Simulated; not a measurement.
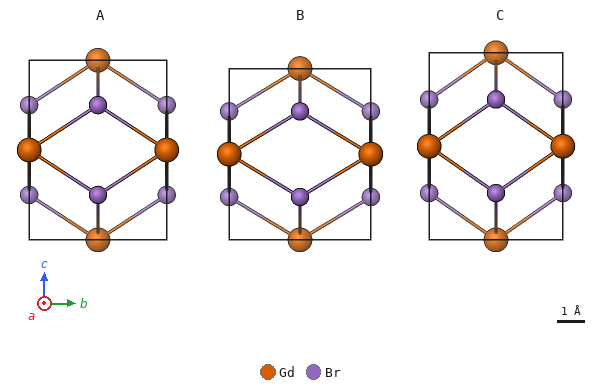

3 geometries from one relaxation of crystalline GdBr$_{2}$ (a generated structure, set up in I4/mmm) (coarse preliminary run), in shuffled order. Style: ball-and-stick. Shown: the conventional cell (2 times the calculation's cell), along the a axis. Lengths and directions refer to the drawn axes.

All numbers below come from an electronic-structure code, DFT PBE, scalar-relativistic, plane waves, PAW. Settings: plane-wave cutoff 420 eV; k-point mesh 4 × 4 × 4; occupations gaussian; smearing width 0.1 eV; collinear spin; cell and atoms relaxed; force threshold 0.04 eV/Å; at most 70 steps.

Question: Order the frames from highest to lowest energy.

Answer: B, A, C. They are steps 0, 1, 4, at +0.242 eV per cell of the calculation, +52.7 meV per cell of the calculation relative to the last. Over 3 accepted moves (4 points after the start) the energy falls by 0.242 eV per cell of the calculation. All forces vanish by symmetry, so only the cell relaxes. The pressure goes from −0.38 to 0.08 GPa. The SCF was repeated once at an unchanged geometry on a basis and grid sized afresh for the cell, which shifted the energy by 0.1 meV per cell of the calculation at most. No atom moves by more than 0.005 Å relative to the cell. The volume changes by −2.7 %, with a = b 5.421 → 5.115 Å (−5.6 %), c 6.552 → 7.157 Å (+9.2 %). Some distances before and after: Br–Br 3.276 → 3.578 Å, Br–Gd 3.167 → 3.121 Å. Among the angles between lasting bonds that change: Gd–Br–Gd 117.7° → 110.1°, Gd–Br–Gd 105.5° → 109.2°. The space group stays I4/mmm (No. 139). Cost: 20 s on 1 thread of Intel(R) Xeon(R) 6975P-C (Granite Rapids), with other jobs on the host, peak memory 0.46 GiB.
